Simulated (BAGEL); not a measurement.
**CoF2 (SMILES [F][Co][F]): levels of theory compared**

Aim: a comparison of 3 runs (UHF/3-21G, UHF/def2-SVP, UHF/cc-pVTZ) of CoF2. 

The results are computed with BAGEL 1.2.2.

8 further runs of the same task are left out: 6 that didn't finish, 2 set aside as unsound or not needed.

## Step 1: The system as given

The species is CoF2 (3 atoms), meant as a quartet with charge 0. As SMILES, `[F][Co][F]`. The shape comes from GFN2-xTB, which is rough for such elements, and wasn't checked as a minimum.

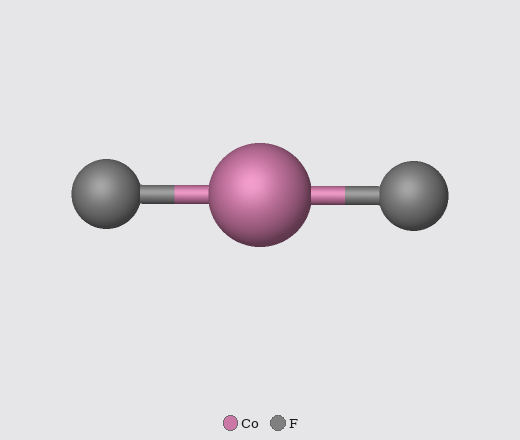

Viewed from a chosen angle; cobalt pink, fluorine grey.

## Step 2: The energy at UHF/3-21G (density fitting with qzvpp-jkfit) (run 1)

hf.json

```json
{ "bagel": [

{
  "title": "molecule",
  "basis": "3-21g",
  "df_basis": "qzvpp-jkfit",
  "geometry": [
    { "atom": "Co", "xyz": [  0.00003779,  0.00001890,  0.00013228 ] },
    { "atom": "F", "xyz": [ -0.02993326, -0.03700084,  3.05426985 ] },
    { "atom": "F", "xyz": [  0.02991436,  0.03698194, -3.05440213 ] }
  ]
},
{
  "title": "uhf",
  "nopen": 3
},
{
  "title": "print",
  "file": "orbitals.molden",
  "orbitals": true
}

]}
```

Started as:

```sh
BAGEL_NUM_THREADS=1 BAGEL hf.json > hf.out
```

Log:

```text
* using 1 threads per process

  ===============================================================
  ===============================================================

  *** Geometry ***

  { "atom" : "Co", "xyz" : [      0.000038,      0.000019,      0.000132 ] },
  { "atom" : "F", "xyz" : [     -0.029933,     -0.037001,      3.054270 ] },
  { "atom" : "F", "xyz" : [      0.029914,      0.036982,     -3.054402 ] },

  Number of auxiliary basis functions:      418

  Since a DF basis is specified, we compute 2- and 3-index integrals:
    o Being stored without compression. Storage requirement is 0.007 GB

  Number of basis functions:       45
  Number of electrons      :       45

    * METHOD: MOLECULE                             0.25

  *** Open-shell HF ***

  === Nuclear Repulsion ===
   172.3569817482

      * DIIS with orbital gradients will be used.

  === UHF iteration (3-21g) ===
      0      -1572.26749295          0.05838117           0.10
      1      -1572.39763867          0.02829657           0.10
      2      -1572.42284704          0.01553372           0.10
      3      -1572.43152981          0.00182636           0.10
      4      -1572.43223068          0.00077186           0.10
      5      -1572.43240202          0.00029700           0.10
[... 7 lines of this table left out ...]
     13      -1572.43242699          0.00000002           0.10
     14      -1572.43242699          0.00000001           0.10
    * SCF iteration converged.

    * S^2 (UHF) is 3.7596

    * Permanent dipole moment:
           (   -0.000062,    -0.000036,    -0.000370) a.u.

    * METHOD: UHF                                  1.79

    * METHOD: PRINT                                0.02

  ===============================================================
```

It took 2.8 s on 1 thread of AMD EPYC 7R43 (Zen 3), shared host; peak memory 0.079 GiB.

## Step 3: The energy at UHF/def2-SVP (density fitting with qzvpp-jkfit) (run 2)

hf.json

```json
{ "bagel" : [

{
  "title" : "molecule",
  "basis" : "svp",
  "df_basis" : "qzvpp-jkfit",
  "geometry" : [
    { "atom" : "Co", "xyz" : [  0.00003779,  0.00001890,  0.00013228 ] },
    { "atom" : "F", "xyz" : [ -0.02993326, -0.03700084,  3.05426985 ] },
    { "atom" : "F", "xyz" : [  0.02991436,  0.03698194, -3.05440213 ] }
  ]
},
{
  "title" : "uhf",
  "nopen" : 3
},
{
  "title" : "print",
  "file" : "orbitals.molden",
  "orbitals" : true
}

]}
```

Started as:

```sh
BAGEL_NUM_THREADS=1 BAGEL hf.json > hf.out
```

Log:

```text
* using 1 threads per process

  ===============================================================
  ===============================================================

  *** Geometry ***

  { "atom" : "Co", "xyz" : [      0.000038,      0.000019,      0.000132 ] },
  { "atom" : "F", "xyz" : [     -0.029933,     -0.037001,      3.054270 ] },
  { "atom" : "F", "xyz" : [      0.029914,      0.036982,     -3.054402 ] },

  Number of auxiliary basis functions:      418

  Since a DF basis is specified, we compute 2- and 3-index integrals:
    o Being stored without compression. Storage requirement is 0.012 GB

  Number of basis functions:       59
  Number of electrons      :       45

    * METHOD: MOLECULE                             0.37

  *** Open-shell HF ***

  === Nuclear Repulsion ===
   172.3569817482

      * DIIS with orbital gradients will be used.

  === UHF iteration (svp) ===
      0      -1579.68839152          0.04658884           0.11
      1      -1579.88545156          0.02422142           0.11
      2      -1579.93611697          0.01322225           0.11
      3      -1579.95232029          0.00181411           0.11
      4      -1579.95388379          0.00076849           0.11
      5      -1579.95399531          0.00019823           0.11
[... 8 lines of this table left out ...]
     14      -1579.95404307          0.00000001           0.12
     15      -1579.95404307          0.00000000           0.11
    * SCF iteration converged.

    * S^2 (UHF) is 3.7601

    * Permanent dipole moment:
           (   -0.000058,    -0.000034,    -0.000430) a.u.

    * METHOD: UHF                                  2.21

    * METHOD: PRINT                                0.02

  ===============================================================
```

Run time: 3.6 s. Hardware: 1 thread of AMD EPYC 7R43 (Zen 3), shared host; peak memory 0.079 GiB.

## Step 4: A single-point energy at UHF/cc-pVTZ (density fitting with qzvpp-jkfit) (run 3)

job.json

```json
{ "bagel": [

{
  "title": "molecule",
  "basis": "cc-pvtz.json",
  "df_basis": "qzvpp-jkfit",
  "angstrom": true,
  "geometry": [
    { "atom": "Co", "xyz": [       0.000020,       0.000010,       0.000070 ] },
    { "atom": "F", "xyz": [      -0.015840,      -0.019580,       1.616250 ] },
    { "atom": "F", "xyz": [       0.015830,       0.019570,      -1.616320 ] }
  ]
},

{ "title": "uhf", "nopen": 3 },

{ "title": "print", "file": "orbitals.molden", "orbitals": true }

]}
```

The basis set cc-pVTZ is read from a file made from the Basis Set Exchange's data (not shown).

Started as:

```sh
BAGEL_NUM_THREADS=1 BAGEL job.json > job.out
```

Log:

```text
* using 1 threads per process

  ===============================================================
  ===============================================================

  *** Geometry ***

  { "atom" : "Co", "xyz" : [      0.000038,      0.000019,      0.000132 ] },
  { "atom" : "F", "xyz" : [     -0.029933,     -0.037001,      3.054270 ] },
  { "atom" : "F", "xyz" : [      0.029914,      0.036982,     -3.054402 ] },

  Number of auxiliary basis functions:      418

  Since a DF basis is specified, we compute 2- and 3-index integrals:
    o Being stored without compression. Storage requirement is 0.055 GB

  Number of basis functions:      128
  Number of electrons      :       45

    * METHOD: MOLECULE                             0.70

  *** Open-shell HF ***

  === Nuclear Repulsion ===
   172.3569817085

      * DIIS with orbital gradients will be used.

  === UHF iteration (cc-pvtz.json) ===
      0      -1579.85838804          0.05202481           0.26
      1      -1579.85538799          0.05627989           0.26
      2      -1579.72670246          0.06550533           0.26
      3      -1580.41338114          0.00592727           0.26
      4      -1580.42396653          0.00226334           0.27
      5      -1580.42722772          0.00067139           0.26
[... 9 lines of this table left out ...]
     15      -1580.42797670          0.00000002           0.26
     16      -1580.42797670          0.00000001           0.25
    * SCF iteration converged.

    * S^2 (UHF) is 3.7634

    * Permanent dipole moment:
           (   -0.000053,    -0.000030,    -0.000440) a.u.

    * METHOD: UHF                                  5.00

    * METHOD: PRINT                                0.08

  ===============================================================
```

Run time: 6.6 s. Hardware: 1 thread of AMD EPYC 7R43 (Zen 3), shared host; peak memory 0.14 GiB.

## Step 5: The series

| run | level | energy (Eh) | dipole moment (D) | ⟨S²⟩ | wall time |
| --- | --- | --- | --- | --- | --- |
| 1 | UHF/3-21G (density fitting with qzvpp-jkfit) | -1572.432427 | 0.00 | 3.760 | 2.8 s |
| 2 | UHF/def2-SVP (density fitting with qzvpp-jkfit) | -1579.954043 | 0.00 | 3.760 | 3.6 s |
| 3 | UHF/cc-pVTZ (density fitting with qzvpp-jkfit) | -1580.427977 | 0.00 | 3.763 | 6.6 s |

## Step 6: Results

| quantity | value |
| --- | --- |
| run 3: total energy | -1580.42798 Eh |
| run 3: dipole moment | 0.00 D |
| run 3: ⟨S²⟩ | 3.763 |

**Reading.** Over the runs the total energy spans 217.570 eV. All runs together took 13 s, the longest 6.6 s.
